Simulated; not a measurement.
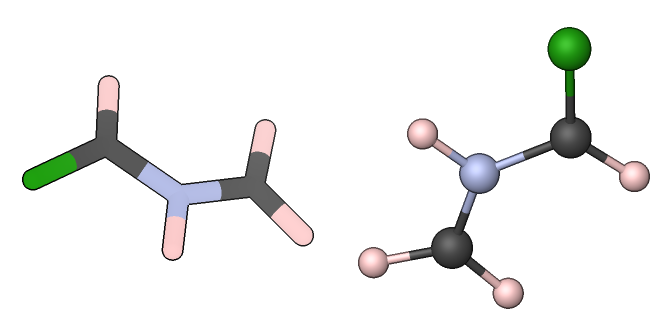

Two views of one molecule. Colours: boron green, carbon dark grey, nitrogen light blue, hydrogen pink.

> Count the atoms of each element.

C₂H₄BN, 8 atoms: 2 carbon, 4 hydrogen, 1 boron and 1 nitrogen.

> How many atoms are distinct by symmetry?

8: 1 B, 1 C, 1 N, 1 C, 1 H, 1 H, 1 H, 1 H.

More results for the same structure follow; atom numbers are the same in all pictures, views and colours differ. The geometry was computed by an optimisation with PBE0-D4/def2-TZVP. No frequency run is at hand to confirm it as a minimum.

**Dipole moment**

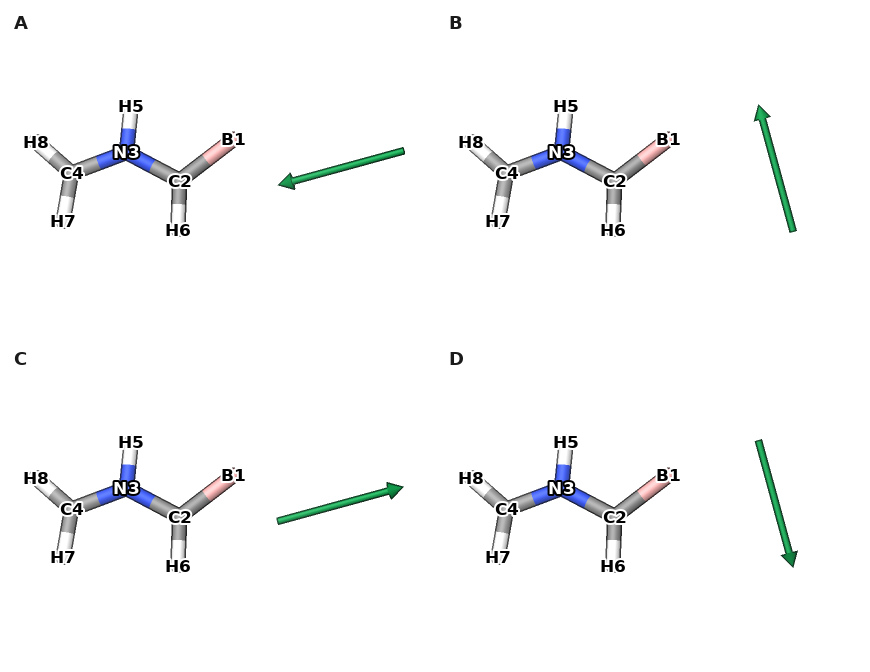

The same molecule four times, each with an arrow. No frequency run is at hand to confirm it as a minimum. Method: RKS PBE0-D4/def2-TZVP.

> Which arrow points along the dipole moment, from the negative to the positive end?

A. The dipole moment is 5.62 D; it points from the side of B1 to the side of H8 (the outermost atoms at the two ends).

**Electronic properties**

No frequency run is at hand to confirm it as a minimum. Method: RKS PBE0-D4/def2-TZVPP.

What does the calculation give?

- HOMO energy (Kohn–Sham orbital): −5.49 eV
- LUMO energy (Kohn–Sham orbital): −1.92 eV
- HOMO–LUMO gap: 3.57 eV
- dispersion correction: −11.0 kJ/mol

**Charges**

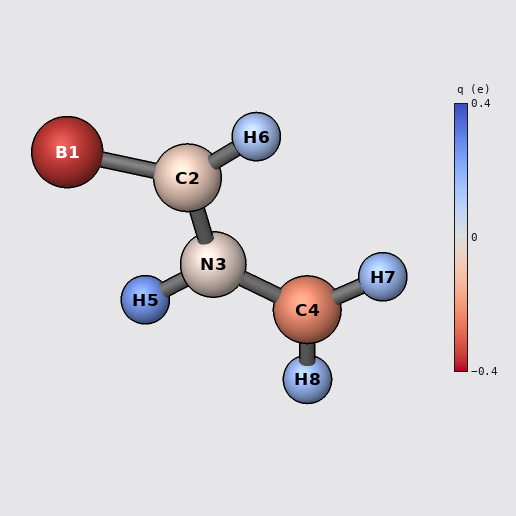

Atoms are coloured by their Mulliken charges. No frequency run is at hand to confirm it as a minimum. Method: RKS PBE0-D4/def2-TZVP.

> Which atom carries the highest charge (most positive or least negative)?

H5 (0.24 e).

> And the lowest?

B1 (−0.35 e).

List the Mulliken charges.

```
atom  value (e)
  B1      −0.35
  C2      −0.07
  N3      −0.04
  C4      −0.22
  H5       0.24
  H6       0.12
  H7       0.15
  H8       0.16
```

Mulliken values depend strongly on the basis set and can even reverse the polarity of a bond.

Wall times with 8 atoms in the input: PBE0-D4/def2-TZVPP, 2.3 s; PBE0-D4/def2-TZVP, 17 s. They ran on 2 threads of Intel Xeon Platinum 8175M. Launch command: `dft run in.yaml --threads 2 --pin off --events-out ev --progress --plain --max-ram 4352MiB`. This isn't a like-for-like benchmark. The hosts were shared with other jobs. The program was a development build.
